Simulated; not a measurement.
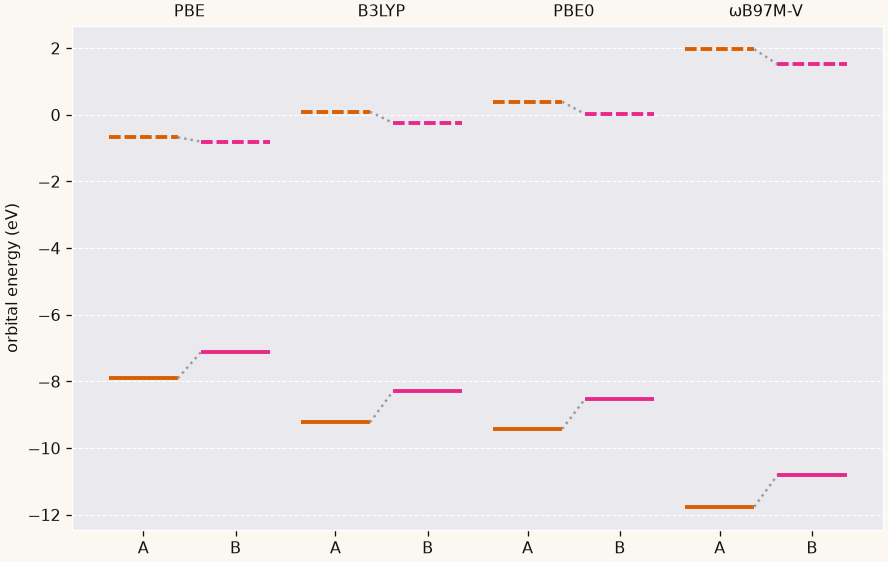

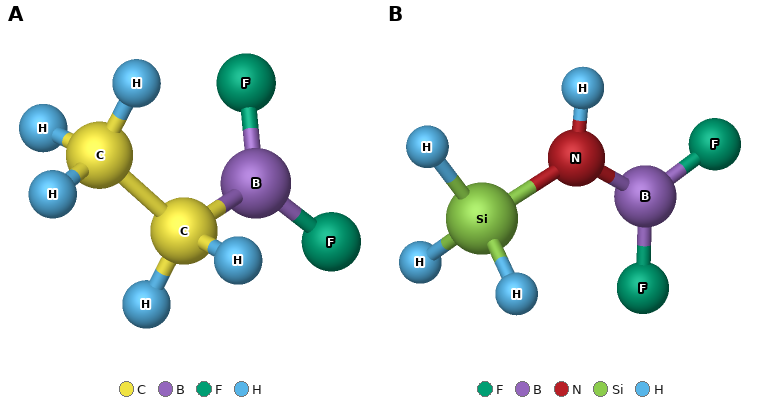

One change: A, C₂H₅BF₂ (SMILES CCB(F)F), becomes B, BSiNH₄F₂ (SMILES FB(F)N[SiH3]). C₂H₅ on B is replaced by SiNH₄ (bound through N). HOMO (solid) and LUMO (dashed) computed in def2-TZVPP at PBE0-D4/def2-TZVP geometries, both minima by their frequencies, gas phase. Empty levels above zero depend strongly on the basis.

What does the change do to HOMO and LUMO?

PBE: the HOMO rises by 0.79 eV, the LUMO falls by 0.13 eV, and the separation goes from 7.23 to 6.32 eV. B3LYP: the HOMO rises by 0.94 eV, the LUMO falls by 0.34 eV, and the separation goes from 9.32 to 8.05 eV. PBE0: the HOMO rises by 0.91 eV, the LUMO falls by 0.37 eV, and the separation goes from 9.82 to 8.54 eV. ωB97M-V: the HOMO rises by 0.95 eV, the LUMO falls by 0.45 eV, and the separation goes from 13.73 to 12.33 eV.

Do the functionals agree on the effect?

They agree on the direction for both levels; the HOMO shift lies between 0.79 and 0.95 eV and the LUMO shift between −0.45 and −0.13 eV, while the separations themselves differ by up to 6.5 eV between functionals.

Known limits of this run: one conformer of each flexible molecule.
